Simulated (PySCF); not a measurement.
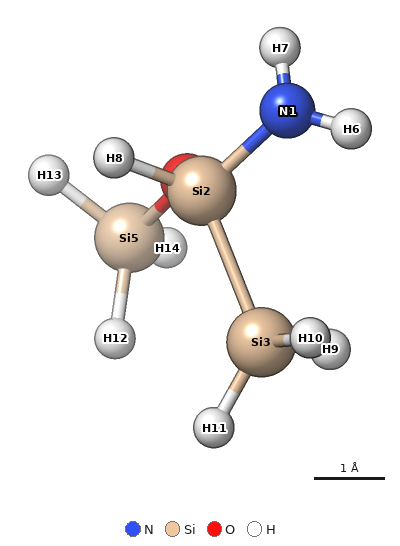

**Figure 1.** The structure as given in the input (ball-and-stick view, seen at a tilt; atoms are numbered from 1 in the order of the input).

# Si3NH9O: NMR shielding calculation

The run: NMR shielding calculation of Si3NH9O. Method and program: GIAO PBE0/pcSseg-1 NMR shielding, non-relativistic, gas phase (PySCF 2.14.0).

The geometry comes from this level: GFN2-xTB, MD frame at 800 fs, 400 K. It belongs to a series of runs on one base structure; here: MD frame at 800 fs, 400 K. Figures and captions count atoms from 1; the log counts them from 0 in places.

## Input file
```
{"job": {"kind": "nmr", "xc": "PBE0", "basis": "pcSseg-1", "pop": false}, "charge": 0, "multiplicity": 1}
N     -1.070800    -1.347100     1.416100
Si     0.088400    -0.079700     1.078900
Si    -0.818300     1.250000    -0.712700
O      1.440400    -0.836100     0.575900
Si     2.856300    -0.339600    -0.061800
H     -1.841100    -1.539300     0.831500
H     -0.743100    -2.106000     1.955600
H      0.447200     0.535700     2.375000
H     -0.651100     0.295400    -1.807000
H     -2.246300     1.434700    -0.478000
H     -0.279700     2.442300    -1.249500
H      2.693300     1.001500    -0.784700
H      3.536500    -0.326600     1.246800
H      3.511700    -1.146900    -1.050200
```

The first line tells a small driver script what to run in PySCF; the rest is the geometry in Å.

Launch command:
```bash
OMP_NUM_THREADS=1 python <driver script> task.json out
```

## Log
```
coarse grid: 12600 points
cycle   1  E = -1003.2049833193  dE =  2.714e-01  |g| = 8.466e-01  |ddm| = 3.320e+00
cycle   2  E = -1002.9506391477  dE =  2.543e-01  |g| = 1.411e+00  |ddm| = 1.994e+00
cycle   3  E = -1003.3331184558  dE = -3.825e-01  |g| = 1.193e-01  |ddm| = 1.507e+00
cycle   4  E = -1003.3351284112  dE = -2.010e-03  |g| = 6.852e-02  |ddm| = 1.501e-01
cycle   5  E = -1003.3360637874  dE = -9.354e-04  |g| = 8.827e-03  |ddm| = 5.609e-02
cycle   6  E = -1003.3360819033  dE = -1.812e-05  |g| = 1.553e-03  |ddm| = 1.187e-02
cycle   7  E = -1003.3360824749  dE = -5.716e-07  |g| = 3.561e-04  |ddm| = 2.297e-03
final grid: 106328 points
cycle   8  E = -1003.3703559474  dE = -8.257e-06  |g| = 8.789e-03  |ddm| = 1.547e-02
cycle   9  E = -1003.3703340357  dE =  2.191e-05  |g| = 1.393e-02  |ddm| = 1.585e-02
cycle  10  E = -1003.3703696789  dE = -3.564e-05  |g| = 7.012e-04  |ddm| = 1.043e-02
cycle  11  E = -1003.3703697580  dE = -7.912e-08  |g| = 2.464e-04  |ddm| = 7.589e-04
cycle  12  E = -1003.3703697699  dE = -1.189e-08  |g| = 4.091e-05  |ddm| = 2.215e-04
cycle  13  E = -1003.3703697702  dE = -3.483e-10  |g| = 7.277e-06  |ddm| = 5.091e-05
```

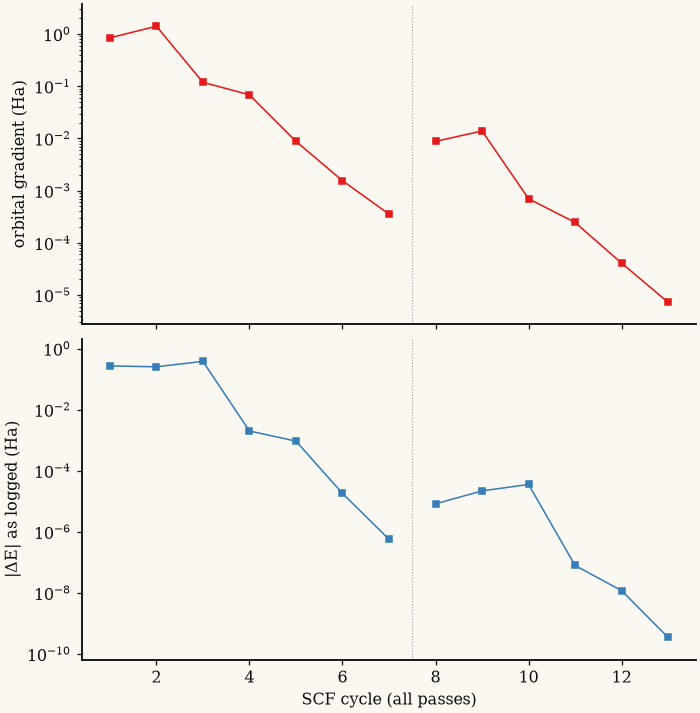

**Figure 2.** Convergence of the self-consistent field: orbital gradient and size of the energy change against the SCF cycle. The dotted line marks the change from a coarse to the final integration grid. The first 7 cycles use a coarse grid, the final grid takes over at cycle 8, and the field converges after 13 cycles in all.

```
converged SCF energy = -1003.3703697702

GIAO shielding tensors (ppm)
atom      isotropic    diamagn.    paramagn.     s11        s22        s33       span
  0 N      235.424     320.249     -84.825    192.137    244.507    269.628     77.491
  1 Si     369.910     879.296    -509.386    331.778    381.259    396.692     64.914
  2 Si     470.045     882.696    -412.652    449.054    462.618    498.462     49.408
  3 O      276.550     401.915    -125.366    205.311    280.262    344.075    138.764
  4 Si     390.285     878.980    -488.694    330.826    366.649    473.380    142.554
  5 H       30.744      33.719      -2.975     24.199     27.311     40.723     16.524
  6 H       31.134      31.401      -0.266     23.717     27.319     42.366     18.649
  7 H       26.050      29.478      -3.429     22.586     24.551     31.012      8.426
  8 H       28.598      32.007      -3.409     25.716     27.041     33.036      7.320
  9 H       28.642      30.670      -2.028     24.986     26.646     34.294      9.308
 10 H       28.861      31.300      -2.439     25.442     26.576     34.564      9.122
 11 H       26.037      29.043      -3.006     22.609     25.951     29.550      6.941
 12 H       25.957      27.830      -1.873     21.687     24.088     32.098     10.411
 13 H       26.831      29.055      -2.224     23.806     24.915     31.771      7.966
```

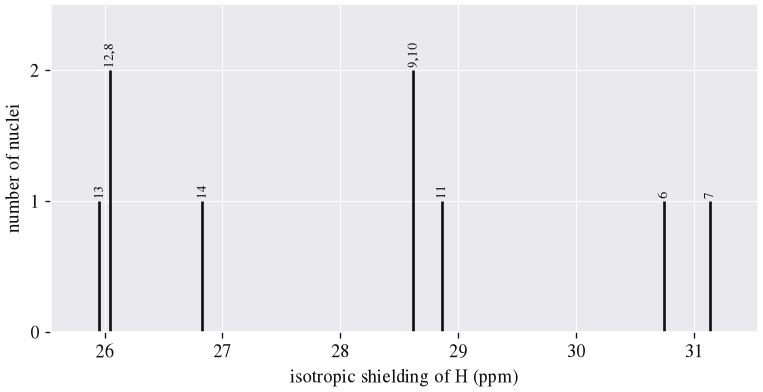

**Figure 3.** Isotropic shieldings of the hydrogen nuclei in this fixed geometry, labelled by atom number; shielding grows to the right, so chemical shift grows to the left. The least shielded is H13 (26.0 ppm), the most shielded H7 (31.1 ppm).

## Key numbers

```csv
quantity,value
outcome,converged
total energy,−1003.370370 hartree
HOMO,−7.32 eV
LUMO,−0.23 eV
dipole moment,0.50 D
"isotropic shielding, N",235.4 ppm
"isotropic shielding, Si",369.9 to 470.0 ppm
"isotropic shielding, O",276.5 ppm
"isotropic shielding, H",26.0 to 31.1 ppm
hardware,"1 CPU thread, shared host"
wall time,34 s
peak memory,0.74 GiB
```

Hardware: one thread of Intel Xeon at 2.5 GHz. The machine was shared with other jobs.
